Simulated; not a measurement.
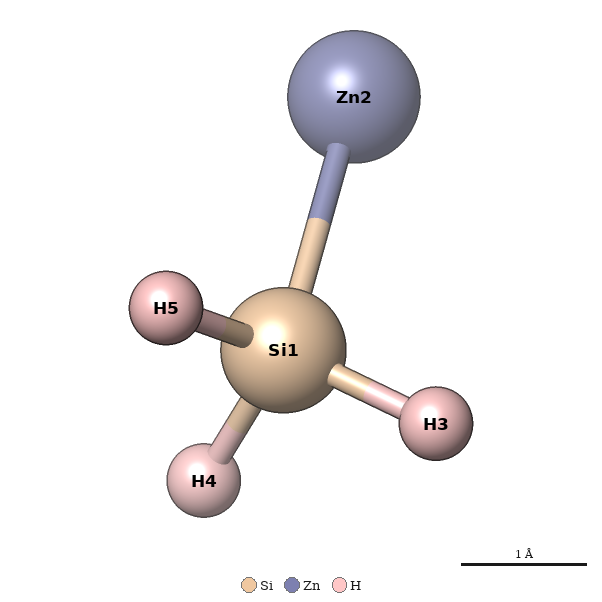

Orthographic view. Atoms fade into the background with distance from the viewer. Charge 0, doublet. Computed geometry: PBE0-D4/def2-TZVP optimisation. No frequency run is at hand to confirm it as a minimum.

Write a Z-matrix (Å, degrees) in the order of the atom numbers, with these reference atoms: 2 to 1; 3 to 1, 2; 4 to 1, 3, 2; 5 to 1, 3, 4.

```
Si 
Zn   1   2.512
H    1   1.491   2   110.9
H    1   1.491   3   107.9   2   121.9
H    1   1.491   3   107.9   4   116.4
```

The PBE0-D4/def2-TZVP relaxation behind this (5 atoms in its input) took 6.5 s of wall time on 2 threads of AMD EPYC 9R45. The host was shared with other jobs. The program was a development build.
